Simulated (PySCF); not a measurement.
**Geometry relaxation, with input and output: Si3NH9**

System: Si3NH9, SMILES [SiH3]N([SiH3])[SiH3].
Method: PBE0-D3(BJ)/def2-SVP geometry optimisation, gas phase (PySCF 2.14.0).

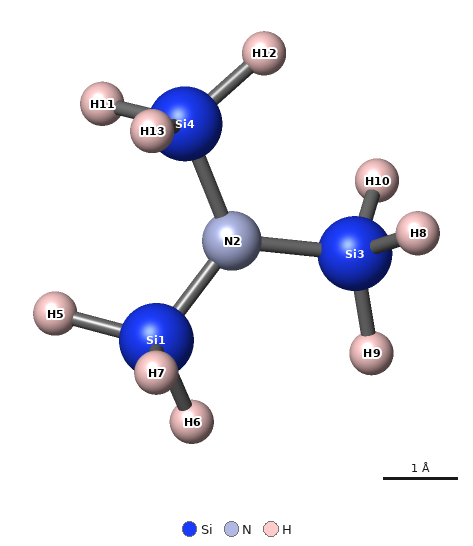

Figure 1. The input geometry (ball-and-stick view, seen at a tilt; atoms are numbered from 1 in the order of the input). Bond lengths as drawn: H–Si 1.45 to 1.49 Å and N–Si 1.71 to 1.78 Å.

Summary:

```json
{"quantity": "outcome", "value": "converged"}
{"quantity": "total energy", "value": "−927.934563 hartree"}
{"quantity": "dipole moment", "value": "0.01 D"}
{"quantity": "point group", "value": "C1"}
{"quantity": "hardware", "value": "1 CPU thread, shared host"}
{"quantity": "wall time", "value": "57 s"}
{"quantity": "peak memory", "value": "0.62 GiB"}
```

The input:
```
{"job": {"xc": "PBE0", "basis": "def2-SVP", "d3": "d3bj", "grid": 2, "kind": "geom", "shake": 0.01}, "charge": 0, "multiplicity": 1}
Si    -1.156300     1.107355    -0.598107
N     -0.049914    -0.067713    -0.032220
Si    -0.396435    -1.071006     1.347515
Si     1.575459    -0.074235    -0.759151
H     -1.033473     1.223423    -2.065387
H     -2.524113     0.689425    -0.248047
H     -0.878139     2.429073     0.018142
H      0.414624    -0.596317     2.505319
H     -1.807782    -0.972841     1.659538
H     -0.001016    -2.444269     1.027479
H      1.387904    -0.420950    -2.163506
H      2.350812    -1.076920    -0.052055
H      2.128581     1.257603    -0.632117
```

The first line tells a small driver script what to run in PySCF; the rest is the geometry in Å.

Command:
```bash
OMP_NUM_THREADS=1 python <driver script> task.json out
```

The program's output:
```
step   0  E = -927.92771243  max force = 0.031195
step   1  E = -927.93375797  max force = 0.004213
step   2  E = -927.93400677  max force = 0.001079
step   3  E = -927.93403574  max force = 0.000622
step   4  E = -927.93406051  max force = 0.000896
step   5  E = -927.93413514  max force = 0.002027
step   6  E = -927.93423333  max force = 0.002302
step   7  E = -927.93437210  max force = 0.001695
step   8  E = -927.93444080  max force = 0.001559
step   9  E = -927.93449888  max force = 0.001637
step  10  E = -927.93453005  max force = 0.001087
step  11  E = -927.93455451  max force = 0.000476
step  12  E = -927.93456251  max force = 0.000353
optimisation converged
```

Trajectory as extended XYZ (Å, eV, eV/Å), 8 of the 13 frames kept, from step=0 to step=12:
```
13
Properties=species:S:1:pos:R:3:forces:R:3 step=0 energy=-25250.19918
Si   -1.1563    1.1074   -0.5981   -0.3579   0.5012  -0.0830
N    -0.0499   -0.0677   -0.0322    0.9247  -0.5252  -0.0237
Si   -0.3964   -1.0710    1.3475    0.9127   0.4110  -0.0884
Si    1.5755   -0.0742   -0.7591   -1.6041  -0.1856   0.3775
H    -1.0335    1.2234   -2.0654    0.0309   0.1117  -0.3704
H    -2.5241    0.6894   -0.2480   -0.4109  -0.0478   0.0723
H    -0.8781    2.4291    0.0181   -0.0511   0.3152   0.0068
H     0.4146   -0.5963    2.5053   -0.0149  -0.1001   0.2335
H    -1.8078   -0.9728    1.6595   -0.8323  -0.0014   0.2058
H    -0.0010   -2.4443    1.0275    0.0719  -0.6186   0.0203
H     1.3879   -0.4209   -2.1635    0.2024  -0.1461  -0.7081
H     2.3508   -1.0769   -0.0521    0.5627  -0.4935   0.3376
H     2.1286    1.2576   -0.6321    0.5661   0.7792   0.0197
13
Properties=species:S:1:pos:R:3:forces:R:3 step=2 energy=-25250.37046
Si   -1.2145    1.1410   -0.5907   -0.0346   0.0555  -0.0417
N    -0.0483   -0.0511   -0.0509    0.0449   0.0077   0.0179
Si   -0.3376   -1.0686    1.3485   -0.0135  -0.0386   0.0182
Si    1.5303   -0.0862   -0.8223    0.0226  -0.0044  -0.0020
H    -1.0789    1.2952   -2.0722   -0.0007  -0.0065  -0.0004
H    -2.5936    0.6899   -0.2444   -0.0011  -0.0117  -0.0088
H    -0.9848    2.4863    0.0240   -0.0005  -0.0078   0.0189
H     0.4550   -0.6321    2.5398    0.0021   0.0114   0.0026
H    -1.7907   -0.9929    1.6838    0.0085   0.0054   0.0055
H     0.0343   -2.4849    1.0508    0.0019   0.0019  -0.0115
H     1.4197   -0.4526   -2.2665   -0.0116  -0.0065   0.0006
H     2.3643   -1.1006   -0.1099   -0.0088  -0.0030   0.0012
H     2.2066    1.2459   -0.7360   -0.0092  -0.0033  -0.0006
13
Properties=species:S:1:pos:R:3:forces:R:3 step=3 energy=-25250.37125
Si   -1.2153    1.1453   -0.5936    0.0049  -0.0129   0.0077
N    -0.0485   -0.0465   -0.0476    0.0094   0.0320   0.0094
Si   -0.3353   -1.0685    1.3502    0.0060   0.0057  -0.0106
Si    1.5292   -0.0874   -0.8204   -0.0157  -0.0155  -0.0051
H    -1.0680    1.3043   -2.0732    0.0041   0.0022  -0.0016
H    -2.5944    0.6838   -0.2620   -0.0082  -0.0034  -0.0075
H    -0.9950    2.4859    0.0341   -0.0067   0.0003   0.0069
H     0.4627   -0.6317    2.5381   -0.0014  -0.0030   0.0038
H    -1.7862   -0.9928    1.6929   -0.0018   0.0020   0.0024
H     0.0374   -2.4822    1.0427   -0.0030  -0.0047   0.0023
H     1.4096   -0.4611   -2.2620    0.0072  -0.0021  -0.0041
H     2.3583   -1.1032   -0.1046    0.0042   0.0011  -0.0012
H     2.2075    1.2436   -0.7407    0.0011  -0.0017  -0.0026
13
Properties=species:S:1:pos:R:3:forces:R:3 step=5 energy=-25250.37395
Si   -1.2200    1.1517   -0.5878    0.0567  -0.1042   0.0453
N    -0.0340   -0.0216   -0.0341   -0.0497   0.0253   0.0003
Si   -0.3274   -1.0523    1.3572    0.0350   0.0523  -0.0201
Si    1.5309   -0.0985   -0.8291   -0.0619  -0.0095  -0.0174
H    -0.9998    1.3767   -2.0492    0.0141   0.0251  -0.0003
H    -2.5955    0.6185   -0.3604   -0.0024   0.0156  -0.0033
H    -1.0905    2.4633    0.1196   -0.0130   0.0120  -0.0117
H     0.4918   -0.6394    2.5397    0.0033  -0.0190  -0.0048
H    -1.7709   -0.9452    1.7217   -0.0121  -0.0042  -0.0099
H     0.0109   -2.4702    1.0289   -0.0092  -0.0081   0.0192
H     1.3862   -0.5157   -2.2572    0.0172   0.0047   0.0018
H     2.3577   -1.1045   -0.0968    0.0117   0.0058   0.0018
H     2.2226    1.2266   -0.7985    0.0104   0.0043  -0.0008
13
Properties=species:S:1:pos:R:3:forces:R:3 step=7 energy=-25250.38040
Si   -1.2268    1.1485   -0.5650    0.0622  -0.0688  -0.0205
N     0.0116    0.0415    0.0043   -0.0872  -0.0543   0.0132
Si   -0.3009   -0.9968    1.3854    0.0322   0.0662   0.0265
Si    1.5229   -0.1344   -0.8677   -0.0027   0.0249  -0.0132
H    -0.7674    1.6740   -1.8870   -0.0042   0.0320   0.0088
H    -2.5316    0.4416   -0.7431   -0.0006   0.0141   0.0014
H    -1.4394    2.2912    0.3750    0.0068   0.0010  -0.0005
H     0.6043   -0.6818    2.5332    0.0138  -0.0181  -0.0158
H    -1.7115   -0.7600    1.8186   -0.0124  -0.0072  -0.0201
H    -0.1194   -2.4360    1.0246   -0.0125  -0.0037   0.0150
H     1.3139   -0.6992   -2.2367    0.0015   0.0057   0.0035
H     2.3777   -1.0745   -0.0801    0.0045   0.0017  -0.0003
H     2.2287    1.1750   -1.0074   -0.0014   0.0065   0.0021
13
Properties=species:S:1:pos:R:3:forces:R:3 step=9 energy=-25250.38385
Si   -1.2229    1.1353   -0.5708   -0.0309   0.0510   0.0270
N     0.0119    0.0346    0.0078    0.0208  -0.0842  -0.0435
Si   -0.2939   -0.9846    1.4025   -0.0277   0.0229   0.0169
Si    1.5135   -0.1435   -0.8810    0.0289   0.0253   0.0067
H    -0.6980    1.7865   -1.8101    0.0062  -0.0155   0.0019
H    -2.4952    0.4195   -0.8931    0.0078  -0.0054  -0.0076
H    -1.5307    2.1918    0.4409   -0.0068   0.0007   0.0010
H     0.6575   -0.6980    2.5186    0.0055   0.0059  -0.0030
H    -1.6885   -0.6983    1.8596    0.0079   0.0008   0.0064
H    -0.1797   -2.4350    1.0583    0.0011   0.0012  -0.0076
H     1.2989   -0.7425   -2.2344   -0.0068   0.0006   0.0011
H     2.3952   -1.0514   -0.0849   -0.0060  -0.0019   0.0001
H     2.1939    1.1748   -1.0593    0.0000  -0.0014   0.0006
13
Properties=species:S:1:pos:R:3:forces:R:3 step=10 energy=-25250.38470
Si   -1.2226    1.1299   -0.5710   -0.0302   0.0559   0.0179
N     0.0103    0.0246    0.0028    0.0191  -0.0526  -0.0410
Si   -0.2956   -0.9819    1.4058   -0.0040  -0.0042   0.0092
Si    1.5139   -0.1444   -0.8850    0.0124   0.0162   0.0155
H    -0.6846    1.8036   -1.7922    0.0050  -0.0124  -0.0045
H    -2.4879    0.4160   -0.9227    0.0024  -0.0070  -0.0047
H    -1.5466    2.1684    0.4545   -0.0045  -0.0069  -0.0003
H     0.6705   -0.6975    2.5098   -0.0022   0.0068   0.0054
H    -1.6841   -0.6803    1.8709    0.0074   0.0072   0.0092
H    -0.1991   -2.4361    1.0717    0.0008   0.0024  -0.0075
H     1.3017   -0.7429   -2.2388   -0.0038   0.0004  -0.0008
H     2.4001   -1.0485   -0.0897   -0.0041  -0.0027   0.0000
H     2.1859    1.1784   -1.0618    0.0017  -0.0033   0.0014
13
Properties=species:S:1:pos:R:3:forces:R:3 step=12 energy=-25250.38558
Si   -1.2260    1.1237   -0.5744    0.0007  -0.0087  -0.0054
N     0.0012    0.0029   -0.0132   -0.0082   0.0182  -0.0108
Si   -0.2976   -0.9829    1.4058    0.0155  -0.0088   0.0003
Si    1.5159   -0.1426   -0.8858   -0.0070  -0.0052   0.0074
H    -0.6871    1.7908   -1.7989   -0.0004   0.0014  -0.0006
H    -2.4975    0.4187   -0.9213   -0.0019   0.0007   0.0012
H    -1.5363    2.1628    0.4546    0.0002  -0.0023   0.0015
H     0.6804   -0.6878    2.4970   -0.0038   0.0002   0.0033
H    -1.6783   -0.6650    1.8821   -0.0006   0.0042   0.0033
H    -0.2123   -2.4415    1.0889   -0.0012   0.0014  -0.0004
H     1.3183   -0.7166   -2.2522    0.0018   0.0025  -0.0017
H     2.3956   -1.0583   -0.0969    0.0006  -0.0025  -0.0006
H     2.1859    1.1851   -1.0315    0.0042  -0.0011   0.0026
```

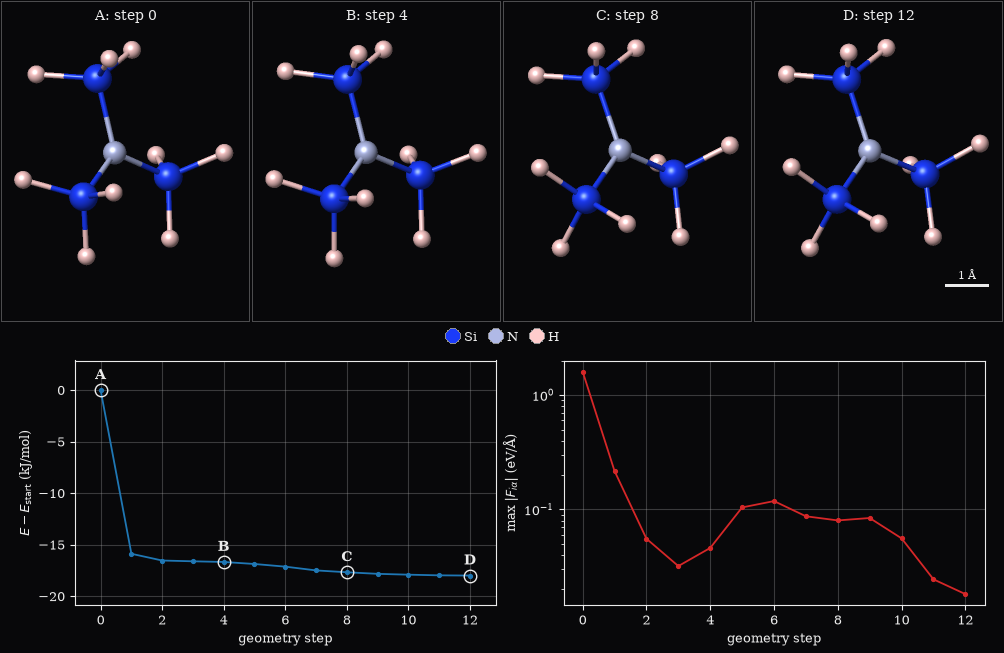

Figure 2. Frames of the relaxation (ball-and-stick view, seen at a tilt) above the curves, on which the letters mark them (steps are counted from 0).

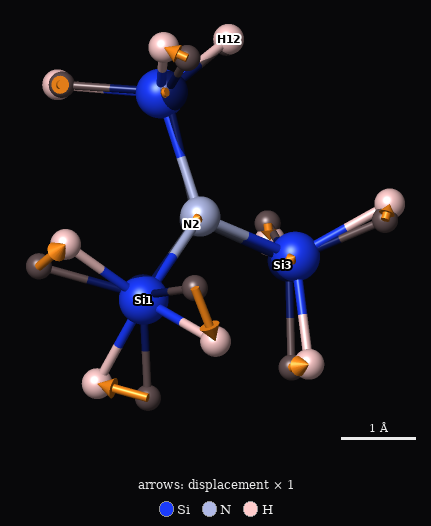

Figure 3. Start (faint) and end (solid) with the displacements as orange arrows, at true length (ball-and-stick view, seen at a tilt). The two geometries are laid on each other by the best rigid fit. H7 moves most after the best rigid fit: 0.84 Å. Largest moves by element: H 0.84 Å, Si 0.14 Å, N 0.10 Å. Distances before and after: Si3–H9 1.449 → 1.495 Å, Si1–N2 1.710 → 1.754 Å, Si3–H10 1.464 → 1.495 Å, N2–Si4 1.781 → 1.754 Å. Among the angles that change: N2–Si4–H11 106.1° → 111.9°, H12–Si4–H13 112.9° → 109.4°, N2–Si3–H10 108.3° → 111.5°. After 12 geometry steps the energy has fallen by 18.0 kJ/mol. Largest force component: 1.6 eV/Å at the start, 0.018 eV/Å at the end. (Atoms are counted from 1 in the order of the input.)

Hardware used: one thread of Intel Xeon 6975P-C. The machine was shared with other jobs.
